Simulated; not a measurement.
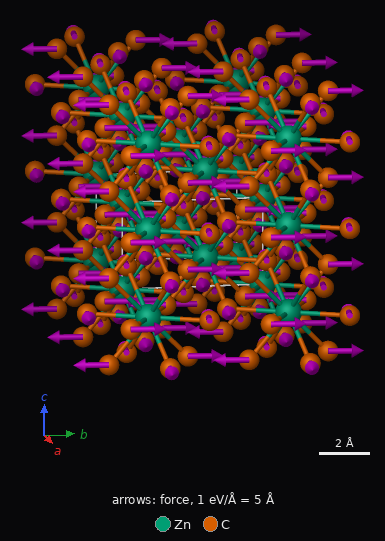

Starting geometry of crystalline ZnC₄ (a generated structure, set up in I4/m) (coarse preliminary run) with the computed forces as purple arrows. A ball-and-stick model of the conventional cell (2 times the calculation's cell), repeated 2 × 1 × 2 with one cell outlined, seen slightly off an axis. Lengths and directions refer to the drawn axes.

Level of theory: DFT PBE, scalar-relativistic, plane waves, PAW.

The input:
```yaml
crystal:
  lattice:
    - [-2.87451122, 2.87451122, 1.78438475]
    - [2.87451122, -2.87451122, 1.78438475]
    - [2.87451122, 2.87451122, -1.78438475]
  atoms:
    - { symbol: Zn, position: [0.0, 0.0, 0.0] }
    - { symbol: C, position: [0.19972314, 0.39996032, 0.59968346] }
    - { symbol: C, position: [0.80027686, 0.60003968, 0.40031654] }
    - { symbol: C, position: [0.39996032, 0.80027686, 0.20023718] }
    - { symbol: C, position: [0.60003968, 0.19972314, 0.79976282] }
basis:
  ecutwfc: 420
kpoints:
  mp_grid: { grid: [6, 6, 6] }
hamiltonian:
  xc: pbe
scf:
  occupations: { method: gaussian, width: 0.1 }
  lower_state_search: "off"
output:
  forces: true
  stress: true
  eigenvalues: true
relax:
  adjacent_minimum: "off"
  f_tol: 0.04
  max_steps: 70
  cell: { stress_tol: 0.4 }
```

Launched with:
```bash
dft run input.yaml --threads 1 --pin off --max-ram 2560MiB --backend cpu --events-out ev --progress --plain --runs-dir out
```

Is this structure relaxed? If not, where do the atoms go?

It isn't relaxed: the largest force vector, on C atoms, is 0.29 eV/Å. The atoms end up moving mostly along the starting forces (cosine between the two patterns 0.98). The largest moves relative to the cell, 1.10 Å, are those of C2, C3, C4 and C5. C3 goes along −b. Zn stays in place. The drawn cell changes as follows: a = b 5.749 → 5.472 Å (−4.8 %), c 3.569 → 4.456 Å (+24.9 %); the volume changes by +13.1 %. Some distances before and after: C2–C3 2.568 → 1.289 Å, Zn1–C2 2.549 → 3.587 Å, Zn1–C2 (another image) 2.570 → 2.091 Å. New near contacts form: C2–C3 (2.57 → 1.29 Å), C4–C5 (2.57 → 1.29 Å). The space group (tolerance 0.01 Å) goes from I4/m (No. 87) to I4/mmm (No. 139). The energy falls by 9.817 eV per cell of the calculation in 23 accepted moves (26 points after the start). Largest force component: 0.29 eV/Å at the start, 0.0099 eV/Å at the end. The pressure goes from −24.02 to −0.11 GPa. The line search rejected the trial step at point 10 of the run, counted from 0. The SCF was repeated twice at an unchanged geometry on a basis and grid sized afresh for the cell, which shifted the energy by 88.2 meV per cell of the calculation at most. The run took 120 s on 1 thread of Intel(R) Xeon(R) Processor @ 2.70GHz, on a shared host, peak memory 0.38 GiB.
